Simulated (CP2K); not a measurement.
**AlCl3 (aluminium trichloride (monomer)): revPBE-D3(BJ)/TZV2P-MOLOPT-PBE-GTH (core potential)**

What is the vertical singlet–triplet gap of AlCl3 (aluminium trichloride (monomer)) at revPBE-D3(BJ)/TZV2P-MOLOPT-PBE-GTH (core potential)? 

The calculation is run with CP2K 2026.2.

### Step 1. The structure to begin with

AlCl3: 4 atoms, total charge 0, spin state singlet. SMILES: `Cl[Al](Cl)Cl`. The shape is that of a PBE0-D4/def2-TZVP optimisation.

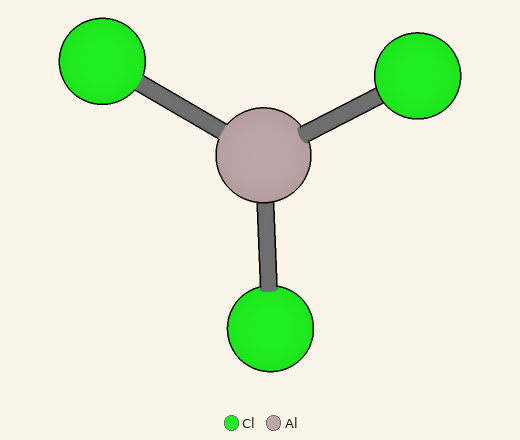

Viewed from a chosen angle; chlorine green, aluminium light grey.

### Step 2. The energy at revPBE-D3(BJ)/TZV2P-MOLOPT-PBE-GTH (core potential)

The input, run.inp:

```
&GLOBAL
 PROJECT_NAME run
 RUN_TYPE ENERGY
 PRINT_LEVEL MEDIUM
&END

&FORCE_EVAL
 METHOD Quickstep
 &DFT
  BASIS_SET_FILE_NAME BASIS_MOLOPT_UZH
  POTENTIAL_FILE_NAME POTENTIAL_UZH
  &QS
   METHOD GPW
   EPS_DEFAULT 1.0E-10
  &END
  ! plane-wave cutoff in Ry
  &MGRID
   CUTOFF 400
   REL_CUTOFF 50
   NGRIDS 4
  &END
  ! isolated system
  &POISSON
   PERIODIC NONE
   POISSON_SOLVER MULTIPOLE
  &END
  ! self-consistent field
  &SCF
   SCF_GUESS ATOMIC
   EPS_SCF 1.0E-06
   MAX_SCF 80
   ADDED_MOS 3
   &DIAGONALIZATION
    ALGORITHM STANDARD
   &END
   &MIXING
    METHOD PULAY_MIXING
    ALPHA 0.3
    NBUFFER 8
   &END
  &END
  &XC
   &XC_FUNCTIONAL
    &PBE
     PARAMETRIZATION REVPBE
    &END
   &END
   &VDW_POTENTIAL
    POTENTIAL_TYPE PAIR_POTENTIAL
    &PAIR_POTENTIAL
     TYPE DFTD3(BJ)
     PARAMETER_FILE_NAME dftd3.dat
     REFERENCE_FUNCTIONAL revPBE
     R_CUTOFF 15
    &END
   &END
  &END
  &PRINT
   &MOMENTS
    PERIODIC F
    REFERENCE COM
    MAX_MOMENT 1
   &END
   &MO ON
    ENERGIES T
    OCCUPATION_NUMBERS T
    NDIGITS 6
    &EACH
     QS_SCF 0
    &END
    ADD_LAST NUMERIC
   &END
   &HIRSHFELD OFF
   &END
  &END
 &END
 &SUBSYS
  ! vacuum box
  &CELL
   ABC 9.9 9.3 10.3
   PERIODIC NONE
  &END
  &COORD
   Cl     3.511495     4.487335     6.794390
   Al     4.646555     4.595775     5.068160
   Cl     6.388505     3.491745     4.904550
   Cl     4.039625     5.808255     3.505610
  &END
  &KIND Cl
   BASIS_SET TZV2P-MOLOPT-PBE-GTH-q7
   POTENTIAL GTH-PBE-q7
  &END
  &KIND Al
   BASIS_SET TZV2P-MOLOPT-PBE-GTH-q3
   POTENTIAL GTH-PBE-q3
  &END
 &END
&END
```

On the command line:

```
$ OMP_NUM_THREADS=1 cp2k.psmp run.inp > run.out
```

The log of the run:

```text
CP2K| version string:                                       CP2K version 2026.2
 CP2K| Input file name                                                   run.inp

 GLOBAL| Basis set file name                                    BASIS_MOLOPT_UZH
 GLOBAL| Potential file name                                       POTENTIAL_UZH
 GLOBAL| Coordinate file name                                      __STD_INPUT__
 GLOBAL| Method name                                                        CP2K
 GLOBAL| Project name                                                        run
 GLOBAL| Run type                                                         ENERGY
 GLOBAL| FFT library                                                       FFTW3
 GLOBAL| Diagonalization library                                       ScaLAPACK
 GLOBAL| Global print level                                               MEDIUM
 GLOBAL| Total number of message passing processes                             1
 GLOBAL| Number of threads for this process                                    1
 GLOBAL| CPU model name                                                  UNKNOWN

 CELL| Volume [angstrom^3]:                                           948.321000
 CELL| Vector a [angstrom]:       9.900     0.000     0.000   |a| =     9.900000
 CELL| Vector b [angstrom]:       0.000     9.300     0.000   |b| =     9.300000
 CELL| Vector c [angstrom]:       0.000     0.000    10.300   |c| =    10.300000
 CELL| Angle (b,c), alpha [degree]:                                    90.000000
 CELL| Angle (a,c), beta  [degree]:                                    90.000000
 CELL| Angle (a,b), gamma [degree]:                                    90.000000
 CELL| Numerically orthorhombic:                                             YES
 CELL| Periodicity                                                          NONE

 GENERATE|  Preliminary Number of Bonds generated:                             0
 GENERATE|  Achieved consistency in connectivity generation.

 PW_GRID| Information for grid number                                          1
 PW_GRID| Cutoff [a.u.]                                                     30.0
 PW_GRID| spherical cutoff:                                                   NO
 PW_GRID|   Bounds   1              0      49                Points:          50
 PW_GRID|   Bounds   2              0      49                Points:          50
 PW_GRID|   Bounds   3              0      49                Points:          50
 PW_GRID| Volume element (a.u.^3)  0.5120E-01     Volume (a.u.^3)      6399.5874
 PW_GRID| Grid span                                                    HALFSPACE

 DFT| Spin restricted Kohn-Sham (RKS) calculation                            RKS
 DFT| Multiplicity                                                             1
 DFT| Number of spin states                                                    1
 DFT| Charge                                                                   0
 DFT| Self-interaction correction (SIC)                                       NO
 DFT| Cutoffs: density                                              1.000000E-10
 DFT|          gradient                                             1.000000E-10
 DFT|          tau                                                  1.000000E-10
 DFT|          cutoff_smoothing_range                               0.000000E+00
 DFT| XC density smoothing                                                  NONE
 DFT| XC derivatives                                                          PW

 FUNCTIONAL| PBE:

 vdW POTENTIAL|                                                   Pair Potential
 vdW POTENTIAL|          DFT-D3 (Version 3.1)
 vdW POTENTIAL|          Potential Form: S. Grimme et al, JCP 132: 154104 (2010)
 vdW POTENTIAL|          BJ Damping: S. Grimme et al, JCC 32: 1456 (2011)
 vdW POTENTIAL|          Cutoff Radius [Bohr]:                             28.35
 vdW POTENTIAL|          s6 Scaling Factor:                               1.0000
 vdW POTENTIAL|          a1 Damping Factor:                               0.5238
 vdW POTENTIAL|          s8 Scaling Factor:                               2.3550
 vdW POTENTIAL|          a2 Damping Factor:                               3.5016
 vdW POTENTIAL|          Cutoff for CN calculation:                   0.1000E-05

 QS| Method:                                                                 GPW
 QS| Density plane wave grid type                        NON-SPHERICAL FULLSPACE
 QS| Number of grid levels:                                                    4
 QS| Density cutoff [a.u.]:                                                200.0
 QS| Multi grid cutoff [a.u.]: 1) grid level                               200.0
 QS|                           2) grid level                                66.7
 QS|                           3) grid level                                22.2
 QS|                           4) grid level                                 7.4
 QS| Grid level progression factor:                                          3.0
 QS| Relative density cutoff [a.u.]:                                        25.0
 QS| Interaction thresholds: eps_pgf_orb:                                1.0E-05
 QS|                         eps_filter_matrix:                          0.0E+00
 QS|                         eps_core_charge:                            1.0E-12
 QS|                         eps_rho_gspace:                             1.0E-10
 QS|                         eps_rho_rspace:                             1.0E-10
 QS|                         eps_gvg_rspace:                             1.0E-05
 QS|                         eps_ppl:                                    1.0E-02
[... 120 lines left out ...]
  Step     Update method      Time    Convergence         Total energy    Change
[... 1 line left out ...]
  Decoupling Energy:                                               0.0000343735
[... 1 line left out ...]
  Decoupling Energy:                                               0.0000447193
[... 1 line left out ...]
  Decoupling Energy:                                               0.0000630668
[... 1 line left out ...]
  Decoupling Energy:                                               0.0000747322
[... 1 line left out ...]
  Decoupling Energy:                                               0.0000720064
[... 1 line left out ...]
  Decoupling Energy:                                               0.0000727907
[... 1 line left out ...]
  Decoupling Energy:                                               0.0000727493
[... 1 line left out ...]
  Decoupling Energy:                                               0.0000727326
[... 1 line left out ...]
  Decoupling Energy:                                               0.0000727150
[... 1 line left out ...]
  Decoupling Energy:                                               0.0000727005
[... 1 line left out ...]
  Decoupling Energy:                                               0.0000726895
[... 1 line left out ...]
  Decoupling Energy:                                               0.0000726869
[... 1 line left out ...]
  Decoupling Energy:                                               0.0000726869
[... 1 line left out ...]
  Decoupling Energy:                                               0.0000726869
[... 2 lines left out ...]
  *** SCF run converged in    14 steps ***

  Electronic density on regular grids:        -24.0000000000       -0.0000000000
  Core density on regular grids:               23.9999999974       -0.0000000026
  Total charge density on r-space grids:       -0.0000000026
  Total charge density g-space grids:          -0.0000000026

  Overlap energy of the core charge distribution:               0.00000000218360
  Self energy of the core charge distribution:               -106.74680334142359
  Core Hamiltonian energy:                                     24.39665531925533
  Hartree energy:                                              44.74082344889786
  Exchange-correlation energy:                                 -9.62257331148847
  Dispersion energy:                                           -0.01008285394648

  Total energy:                                               -47.24198073652175

 MO| EIGENVALUES AND OCCUPATION NUMBERS
 MO|
 MO|  Index      Eigenvalue [a.u.]        Eigenvalue [eV]             Occupation
 MO|      1              -0.773276             -21.041909               2.000000
 MO|      2              -0.758469             -20.639001               2.000000
 MO|      3              -0.758304             -20.634490               2.000000
[... 11 lines of this table left out ...]
 MO|     15               0.035457               0.964839               0.000000
 MO| Sum:                                                              24.000000
 MO| E(Fermi):           -0.289338 a.u.         -7.873286 eV
 MO| Band gap:            0.215995 a.u.          5.877513 eV

 !-----------------------------------------------------------------------------!
                     Mulliken Population Analysis

 #  Atom  Element  Kind  Atomic population                           Net charge
       1     Cl       1          7.299929                             -0.299929
       2     Al       2          2.099850                              0.900150
       3     Cl       1          7.299855                             -0.299855
       4     Cl       1          7.300366                             -0.300366
 # Total charge                             24.000000                  0.000000

 !-----------------------------------------------------------------------------!

 ELECTRIC/MAGNETIC MOMENTS
  Reference Point [Bohr]              8.78069631      8.68476114      9.57746957
  Charges
    Electronic=    -24.00000000    Core=    24.00000000    Total=     0.00000000
  Dipoles are based on the traditional operator.
  Dipole moment [Debye]
    X=  0.6102356E-02 Y= -0.4171484E-02 Z= -0.1475653E-02  Total=      0.0075377

 ENERGY| Total FORCE_EVAL ( QS ) energy [hartree]            -47.241980736521754

 MEMORY| Estimated peak process memory [MiB]                                1291

 -------------------------------------------------------------------------------
 ----                             MULTIGRID INFO                            ----
 -------------------------------------------------------------------------------
 count for grid        1:           1959          cutoff [a.u.]          200.00
 count for grid        2:          10882          cutoff [a.u.]           66.67
 count for grid        3:           5291          cutoff [a.u.]           22.22
 count for grid        4:           3040          cutoff [a.u.]            7.41
 total gridlevel count  :          21172

 -------------------------------------------------------------------------------
 -                                                                             -
 -                                T I M I N G                                  -
 -                                                                             -
 -------------------------------------------------------------------------------
 SUBROUTINE                       CALLS  ASD         SELF TIME        TOTAL TIME
                                MAXIMUM       AVERAGE  MAXIMUM  AVERAGE  MAXIMUM
 CP2K                                 1  1.0    0.085    0.085   16.214   16.214
 qs_energies                          1  2.0    0.000    0.000   15.591   15.591
 scf_env_do_scf                       1  3.0    0.000    0.000   15.208   15.208
 scf_env_do_scf_inner_loop           14  4.0    0.001    0.001   15.208   15.208
 qs_ks_update_qs_env                 14  5.0    0.000    0.000   12.124   12.124
 rebuild_ks_matrix                   14  6.0    0.000    0.000   12.123   12.123
 qs_ks_build_kohn_sham_matrix        14  7.0    0.002    0.002   12.123   12.123
 qs_vxc_create                       14  8.0    0.000    0.000    9.629    9.629
 xc_vxc_pw_create                    14  9.0    0.125    0.125    9.629    9.629
 fft_wrap_pw1pw2                    257 10.1    0.004    0.004    8.094    8.094
 fft_wrap_pw1pw2_200                170 11.4    0.067    0.067    7.798    7.798
 xc_rho_set_and_dset_create          14 10.0    0.087    0.087    6.123    6.123
 fft3d_s                            258 12.0    4.785    4.785    4.793    4.793
 xc_pw_derive                        84 11.0    0.001    0.001    4.471    4.471
 xc_functional_eval                  14 11.0    0.000    0.000    4.256    4.256
 -------------------------------------------------------------------------------

 -------------------------------------------------------------------------------
```

Wall time 17 s (1 thread of Arm Neoverse V2, shared host); peak memory 1.3 GiB.

(Continued in part 2 of 2.)
